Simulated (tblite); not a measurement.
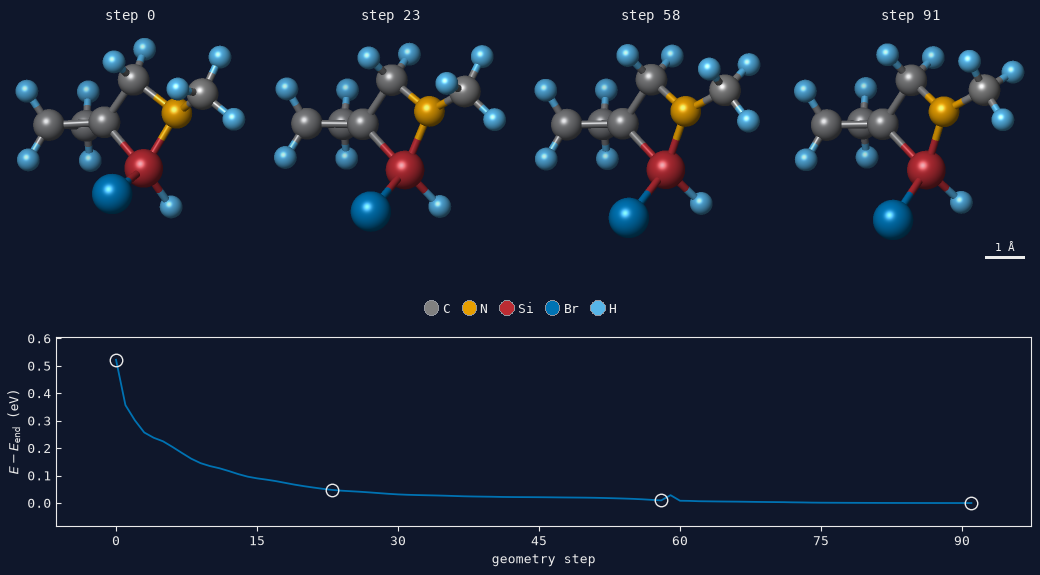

Frames of a relaxation of C₅H₁₀BrNSi, marked on the history of the run. The picture is a ball-and-stick view, seen from a free direction.

Computed with tblite 0.8.0, GFN2-xTB geometry optimisation, gas phase. 

### Describe the path.

An H atom moves most after the best rigid fit: 0.80 Å. Largest moves by element: H 0.80 Å, Br 0.75 Å, N 0.58 Å, C 0.14 Å, Si 0.09 Å. Some distances before and after: C–Si 1.800 → 1.883 Å, Br–Si 2.182 → 2.219 Å, C–C 1.486 → 1.522 Å, C–N 1.487 → 1.457 Å. Bond angles that change, for instance: Br–Si–H 116.8° → 105.1°, C–N–C 111.0° → 121.4°, C–N–Si 128.1° → 138.3°. Among other motions, torsion angles change about C–C by about 20°. The energy falls by 0.522 eV in 91 geometry steps. From step 0 to 23: the Br atom moves most (0.47 Å), energy −0.475 eV. From step 23 to 58: an H atom moves most (0.40 Å), energy −0.038 eV. From step 58 to 91: H atoms move most (0.25 Å), energy −0.010 eV.

| step | E − E(0), eV |
| --- | --- |
| 0 | 0.0000 |
| 1 | -0.1655 |
| 2 | -0.2206 |
| 3 | -0.2652 |
| 4 | -0.2843 |
| 5 | -0.2973 |
| 6 | -0.3178 |
| 7 | -0.3396 |
| 8 | -0.3608 |
| 9 | -0.3770 |
| 10 | -0.3877 |
| 14 | -0.4262 |
| 19 | -0.4554 |
| 23 | -0.4746 |
| 27 | -0.4837 |
| 31 | -0.4923 |
| 36 | -0.4967 |
| 40 | -0.4995 |
| 44 | -0.5009 |
| 48 | -0.5022 |
| 53 | -0.5050 |
| 57 | -0.5109 |
| 61 | -0.5145 |
| 65 | -0.5170 |
| 70 | -0.5189 |
| 74 | -0.5208 |
| 78 | -0.5216 |
| 82 | -0.5221 |
| 87 | -0.5223 |
| 91 | -0.5224 |

Cost: the GFN2-xTB geometry optimisation behind this (18 atoms in its input) took 1.4 s (wall time) on one thread of Arm Neoverse N1, with a peak memory of 0.18 GiB. The host was shared with other jobs.
